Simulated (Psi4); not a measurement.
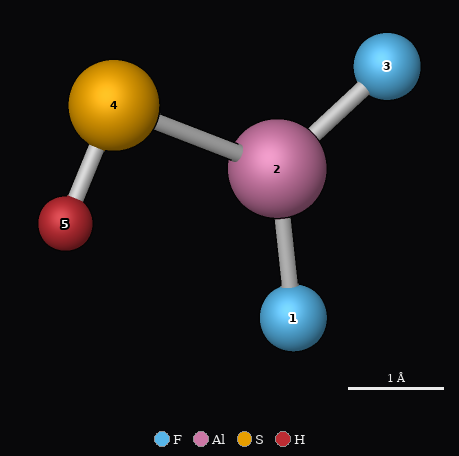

Figure 1. The input geometry (ball-and-stick view, seen at a tilt; atoms are numbered from 1 in the order of the input). Sticks mark near contacts.

**Run report: AlHSF2, field calculation**

System: AlHSF2.
Method: LCCD/6-31G*, RHF, DKH3, in an applied electric field (Psi4 1.11).

The geometry comes from this level: PBE0-D4/def2-TZVP.

**Input (calc.py)**
```python
import psi4

psi4.set_memory('1600 MB')
psi4.set_num_threads(1)
psi4.core.set_output_file('output.dat', False)

m = psi4.geometry("""
0 1
F      0.892200     0.387900     1.495500
Al     0.340300    -0.464700     0.211000
F      0.820600    -2.015600     0.014600
S     -1.003400     0.425700    -1.216000
H     -0.999700     1.593000    -0.546400
symmetry c1
no_reorient
no_com
""")

options = {'reference': 'rhf', 'scf_type': 'df', 'freeze_core': True, 'cc_type': 'conv', 'perturb_h': True, 'perturb_with': 'dipole', 'perturb_dipole': [0.005, 0.0, 0.0], 'relativistic': 'dkh', 'dkh_order': 3}
psi4.set_options(options)

E = psi4.energy('lccd/6-31G*', molecule=m)
print('E =', round(E, 9))
```

Machine: 1 thread of Intel Xeon (Granite Rapids), 64 GiB of memory available, shared host.

Launch command:
```bash
python calc.py
```

**The program's output**
```
Relativistic analytic gradients are not implemented yet, re-routing to finite differences.

   => Loading Basis Set <=

    Name: 6-31G*
    Role: ORBITAL
    Keyword: BASIS

         ---------------------------------------------------------
                                   SCF
                              RHF Reference
                        1 Threads,   1525 MiB Core
         ---------------------------------------------------------

  ==> Geometry <==

    Molecular point group: c1
    Full point group: C1

    Geometry (in Angstrom), charge = 0, multiplicity = 1:

       Center              X                  Y                   Z               Mass
    ------------   -----------------  -----------------  -----------------  -----------------
         F            0.892200000000     0.387900000000     1.495500000000    18.998403162730
         AL           0.340300000000    -0.464700000000     0.211000000000    26.981538530000
         F            0.820600000000    -2.015600000000     0.014600000000    18.998403162730
         S           -1.003400000000     0.425700000000    -1.216000000000    31.972071174400
         H           -0.999700000000     1.593000000000    -0.546400000000     1.007825032230

  Running in c1 symmetry.

  Rotational constants: A =      0.19972  B =      0.10196  C =      0.06750 [cm^-1]
  Rotational constants: A =   5987.60270  B =   3056.77068  C =   2023.73438 [MHz]
  Nuclear repulsion =  199.923172852338467

  Charge       = 0
  Multiplicity = 1
  Electrons    = 48
  Nalpha       = 24
  Nbeta        = 24

  ==> Algorithm <==

  SCF Algorithm Type is DF.
  DIIS enabled.
  MOM disabled.
  Fractional occupation disabled.
  Guess Type is SAD.
  Energy threshold   = 1.00e-08
  Density threshold  = 1.00e-08
  Integral threshold = 1.00e-12

  ==> Primary Basis <==

  Basis Set: 6-31G*
    Blend: 6-31G*
    Number of shells: 30
    Number of basis functions: 70
    Number of Cartesian functions: 70
    Spherical Harmonics?: false
    Max angular momentum: 2

   => Loading Basis Set <=

    Name: (6-31G* AUX)
    Role: JKFIT
    Keyword: DF_BASIS_SCF

   => Loading Basis Set <=

    Name: (6-31G* AUX)
    Role: DECON
    Keyword: BASIS_RELATIVISTIC

  ==> Integral Setup <==

  DFHelper Memory: AOs need 0.019 GiB; user supplied 1.118 GiB.
  SCF_SUBTYPE=INCORE selected. In-core MEM_DF algorithm will be used.
  Using in-core AOs.

  ==> MemDFJK: Density-Fitted J/K Matrices <==

    J tasked:                   Yes
    K tasked:                   Yes
    wK tasked:                   No
    Memory [MiB]:              1144
    Algorithm:                 Core
    Schwarz Cutoff:           1E-12
    Mask sparsity (%):       2.5306
    Fitting Condition:        1E-10

   => Auxiliary Basis Set <=

  Basis Set: (6-31G* AUX)
    Blend: CC-PVDZ-JKFIT
    Number of shells: 129
    Number of basis functions: 447
    Number of Cartesian functions: 447
    Spherical Harmonics?: false
    Max angular momentum: 3

  Perturbing V by 0.005000 mu(x).
    Computing 3-order Douglas-Kroll-Hess integrals.
    Adding Douglas-Kroll-Hess corrections to the potential integrals.
  Minimum eigenvalue in the overlap matrix is 5.8385727741E-03.
  Reciprocal condition number of the overlap matrix is 1.0593254254E-03.
    Using symmetric orthogonalization.

  ==> Pre-Iterations <==

  SCF Guess: Superposition of Atomic Densities via on-the-fly atomic UHF (no occupation information).

   -------------------------
    Irrep   Nso     Nmo
   -------------------------
     A         70      70
   -------------------------
    Total      70      70
   -------------------------

  ==> Iterations <==

                           Total Energy        Delta E     RMS |[F,P]|

   @DF-RHF iter SAD:  -839.36429970067456   -8.39364e+02   0.00000e+00
   @DF-RHF iter   1:  -840.45793211150612   -1.09363e+00   7.42382e-03 ADIIS/DIIS
   @DF-RHF iter   2:  -840.53358893136340   -7.56568e-02   4.79090e-03 ADIIS/DIIS
   @DF-RHF iter   3:  -840.56660357317423   -3.30146e-02   3.55906e-04 ADIIS/DIIS
   @DF-RHF iter   4:  -840.56718729062038   -5.83717e-04   1.13348e-04 ADIIS/DIIS
   @DF-RHF iter   5:  -840.56725948474798   -7.21941e-05   2.66785e-05 DIIS
   @DF-RHF iter   6:  -840.56726463347070   -5.14872e-06   5.73455e-06 DIIS
   @DF-RHF iter   7:  -840.56726487425863   -2.40788e-07   1.66671e-06 DIIS
   @DF-RHF iter   8:  -840.56726489832283   -2.40642e-08   5.24645e-07 DIIS
   @DF-RHF iter   9:  -840.56726490002325   -1.70041e-09   2.16113e-07 DIIS
   @DF-RHF iter  10:  -840.56726490030167   -2.78419e-10   4.31211e-08 DIIS
   @DF-RHF iter  11:  -840.56726490031917   -1.75078e-11   1.00058e-08 DIIS
   @DF-RHF iter  12:  -840.56726490032065   -1.47793e-12   2.15134e-09 DIIS
  Energy and wave function converged.

  ==> Post-Iterations <==

    Orbital Energies [Eh]
    ---------------------

    Doubly Occupied:

       1A    -92.252031     2A    -58.669353     3A    -26.312802
       4A    -26.308631     5A     -9.018740     6A     -6.658074
       7A     -6.656543     8A     -6.654863     9A     -4.975824
      10A     -3.275244    11A     -3.273688    12A     -3.272752
      13A     -1.568230    14A     -1.558751    15A     -0.978226
      16A     -0.710960    17A     -0.674052    18A     -0.654753
      19A     -0.650380    20A     -0.635787    21A     -0.630426
      22A     -0.559361    23A     -0.464735    24A     -0.400653

    Virtual:

      25A      0.066562    26A      0.089702    27A      0.145344
      28A      0.158557    29A      0.192355    30A      0.287728
      31A      0.309167    32A      0.410450    33A      0.421671
      34A      0.511488    35A      0.544061    36A      0.564519
      37A      0.621457    38A      0.623516    39A      0.696404
      40A      0.778049    41A      0.927489    42A      0.956261
      43A      0.992614    44A      1.025987    45A      1.139979
      46A      1.193937    47A      1.376513    48A      1.470496
      49A      1.510911    50A      1.523907    51A      1.568293
      52A      1.611646    53A      1.625740    54A      1.686140
      55A      1.915402    56A      1.939285    57A      2.116500
      58A      2.117017    59A      2.129292    60A      2.131171
      61A      2.200721    62A      2.278515    63A      2.294471
      64A      2.344292    65A      2.567931    66A      2.944862
      67A      2.957902    68A      4.274274    69A      4.526685
      70A      4.577748

    Final Occupation by Irrep:
              A
    DOCC [    24 ]
    NA   [    24 ]
    NB   [    24 ]

  @DF-RHF Final Energy:  -840.56726490032065

   => Energetics <=

    Nuclear Repulsion Energy =            199.9231728523384675
    One-Electron Energy =               -1567.3511555598859104
    Two-Electron Energy =                 526.8607178072268198
    Total Energy =                       -840.5672649003206516

Computation Completed

Properties will be evaluated at   0.000000,   0.000000,   0.000000 [a0]

Properties computed using the SCF density matrix

 Multipole Moments:

 ------------------------------------------------------------------------------------
     Multipole            Electronic (a.u.)      Nuclear  (a.u.)        Total (a.u.)
 ------------------------------------------------------------------------------------

 L = 1.  Multiply by 2.5417464519 to convert [e a0] to [Debye]
 Dipole X            :         -5.5542297            5.2628873           -0.2913424
 Dipole Y            :         23.6776146          -23.2175531            0.4600615
 Dipole Z            :          6.9472025           -6.9324603            0.0147422
 Magnitude           :                                                    0.5447516

 ------------------------------------------------------------------------------------

	total time  =          1 seconds =       0.02 minutes
   => Loading Basis Set <=

    Name: (6-31G* AUX)
    Role: DECON
    Keyword: BASIS_RELATIVISTIC

 MINTS: Wrapper to libmints.

   Calculation information:
      Number of threads:                 1
      Number of atoms:                   5
      Number of AO shells:              30
      Number of SO shells:              30
      Number of primitives:             88
      Number of atomic orbitals:        70
      Number of basis functions:        70

      Number of irreps:                  1
      Integral cutoff                 1.00e-12
      Number of functions per irrep: [  70 ]

 OEINTS: Overlap, kinetic, potential, dipole, and quadrupole integrals
         stored in file 35.

      Computing two-electron integrals...done
      Computed 2728502 non-zero two-electron integrals.
        Stored in file 33.

        ==> Transform all two-electron integrals <==

	Presorting SO-basis two-electron integrals.
	Sorting File: SO Ints (nn|nn) nbuckets = 1
	Constructing frozen core operators
	Starting first half-transformation.
	Sorting half-transformed integrals.
	First half integral transformation complete.
	Starting second half-transformation.
	Two-electron integral transformation complete.

	total time  =          0 seconds =       0.00 minutes

        **********************************************************
        *                                                        *
        *                   CCSD Integral Sort                   *
        *                                                        *
        **********************************************************

        CC integral sort will use                     53.49 mb

        Number of (ab|cd) temporary files:                2
        Number of (ab|ci) temporary files:                3
        Starting temporary file number:                 270

        Initial sort........done.

        Sort (IJ|KL)........done.
        Sort (IJ|KA) 1/2....done.
        Sort (IJ|KA) 2/2....done.
        Sort (IA|JB)........done.
        Sort (IJ|AB)........done.
        Sort (IA|BC) 1/3....done.
        Sort (IA|BC) 2/3....done.
        Sort (IA|BC) 3/3....done.
        Sort (AB|CD) 1/2....done.
        Sort (AB|CD) 2/2....done.

	total time  =          1 seconds =       0.02 minutes

        *******************************************************
        *                                                     *
        *                       CEPA(0)                       *
        *        Coupled Electron Pair Approximation          *
        *                  (Linearized CCD)                   *
        *                                                     *
        *                                                     *
        *******************************************************

  ==> Input parameters <==

        Freeze core orbitals?                 yes
        Use frozen natural orbitals?           no
        r_convergence:                  1.000e-07
        e_convergence:                  1.000e-06
        Number of DIIS vectors:                 8
        Number of frozen core orbitals:        12
        Number of active occupied orbitals:    12
        Number of active virtual orbitals:     46
        Number of frozen virtual orbitals:      0

  ==> Memory <==

        available memory =                           1525.88 mb
        minimum memory requirements for QCISD =         7.02 mb
        (T) algorithm:                                  5.33 mb (low-memory)
        memory requirements for QCISD(T) =              5.33 mb

  ==> Define tiling <==

        v(ab,cd) diagrams will be evaluated in   1 blocks.
        v(ab,ci) diagrams will be evaluated in   1 blocks over ov2.
        v(ab,ci) diagrams will be evaluated in   1 blocks over ov.

  Allocate cpu memory (    15.94 mb).....done.
  Initialize cpu memory..................done.

  Begin CEPA(0) iterations

   Iter  DIIS          Energy       d(Energy)          |d(T)|     time
      0   0 1   -0.5183476036   -0.5183476036    0.3315693605        0
      1   1 1   -0.5278675083   -0.0095199047    0.0495254166        0
      2   2 1   -0.5393772321   -0.0115097238    0.0176522017        0
      3   3 1   -0.5406475651   -0.0012703329    0.0049724091        0
      4   4 1   -0.5407600754   -0.0001125104    0.0012316208        0
      5   5 1   -0.5407653814   -0.0000053059    0.0003741585        0
      6   6 1   -0.5407658336   -0.0000004523    0.0000989014        0
      7   7 1   -0.5407658676   -0.0000000339    0.0000313315        0
      8   8 1   -0.5407658707   -0.0000000032    0.0000093947        0
      9   8 2   -0.5407658710   -0.0000000003    0.0000026856        0
     10   8 3   -0.5407658711   -0.0000000000    0.0000009261        0
     11   8 4   -0.5407658711   -0.0000000000    0.0000002718        0
     12   8 5   -0.5407658711   -0.0000000000    0.0000000858        0

  CEPA(0) iterations converged!

  CEPA(0) variational energy:      -0.540765871057
  CEPA(0) transition energy:       -0.540765869350

        OS SCS-MP2 correlation energy:          -0.453879574821
        SS SCS-MP2 correlation energy:          -0.046704874867
        SCS-MP2 correlation energy:             -0.500584449689
      * SCS-MP2 total energy:                 -841.067849350009

        OS MP2 correlation energy:              -0.378232979018
        SS MP2 correlation energy:              -0.140114624602
        MP2 correlation energy:                 -0.518347603620
      * MP2 total energy:                     -841.085612503941

        OS CEPA(0) correlation energy:          -0.415975354348
        SS CEPA(0) correlation energy:          -0.124790515002
        CEPA(0) correlation energy:             -0.540765871057
      * CEPA(0) total energy:                 -841.108030771377

  Total time for CEPA(0) iterations:       0.45 s (user)
                                        0.25 s (system)
                                           0 s (total)

  Time per iteration:                   0.04 s (user)
                                        0.02 s (system)
                                        0.00 s (total)

	total time  =          0 seconds =       0.00 minutes
```

**Standard output**
```
E = -841.108030771
```

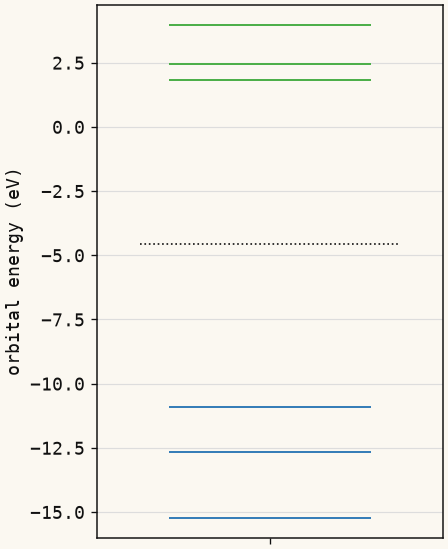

Figure 2. Orbital energies near the frontier (SCF reference); the dotted line parts filled from empty levels, and levels within 0.02 eV of each other stand side by side. Highest filled −10.90 eV, lowest empty 1.81 eV, 12.71 eV apart.

**Key numbers**

- outcome: converged
- total energy: −841.108031 hartree
- SCF energy: −840.567265 hartree
- MP2 energy: −841.085613 hartree
- correlation energy: −0.540766 hartree
- basis functions: 70
- HOMO of the SCF reference: −10.90 eV
- LUMO of the SCF reference: 1.81 eV
- wall time: 3.3 s
- peak memory: 0.34 GiB
